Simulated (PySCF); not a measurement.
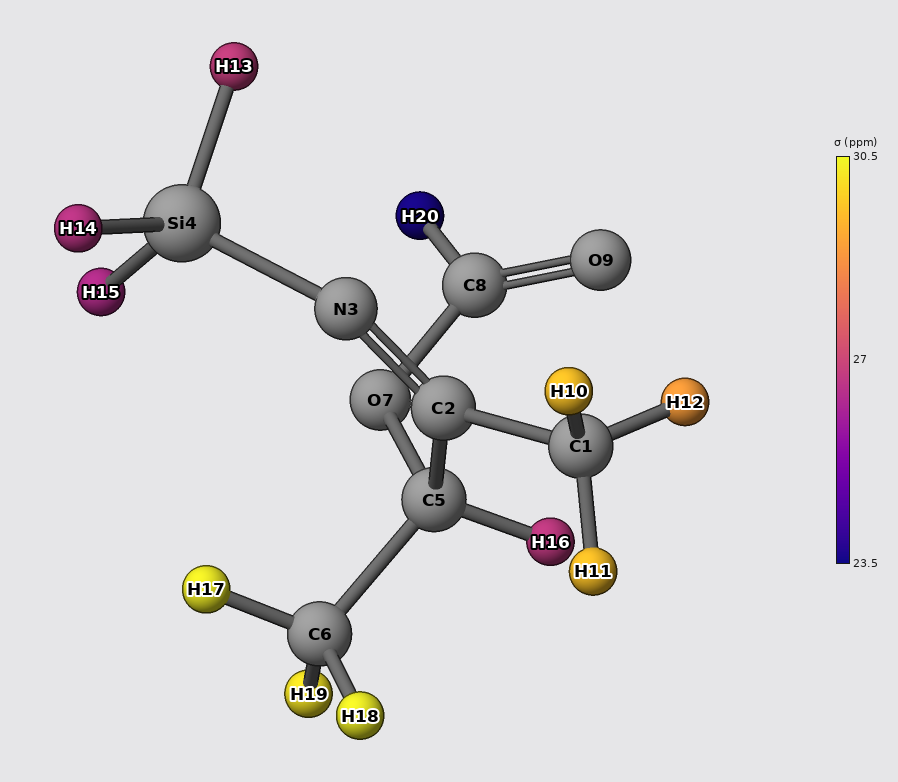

Atoms are coloured by their isotropic NMR shieldings (H only, the others grey). The computed structure is the end point of a GFN2-xTB optimisation. No frequency run is at hand to confirm it as a minimum. Properties computed with GIAO PBE0/pcSseg-1 NMR shielding, non-relativistic, gas phase (PySCF 2.14.0).

**Which H atom is the most shielded (lowest chemical shift)?**

H18 (30.39 ppm).

**Which H atom is the least shielded (highest chemical shift)?**

H20 (23.64 ppm).

**How wide is the range of H shifts?**

6.75 ppm.

Give the isotropic NMR shieldings of the H atoms atom by atom.

```csv
atom,σ (ppm)
H10,29.63
H11,29.62
H12,28.92
H13,26.83
H14,26.61
H15,26.41
H16,26.71
H17,30.35
H18,30.39
H19,30.20
H20,23.64
```

The geometry is semi-empirical. Around Si such bond lengths and angles can be off by a tenth of an ångström or more and by several degrees, and values that hang on the shape move with them.

The PBE0/pcSseg-1 NMR shielding run behind this (20 atoms in its input) took 37 s on one thread of Arm Neoverse V2, with a peak memory of 1 GiB. The host was shared with other jobs.
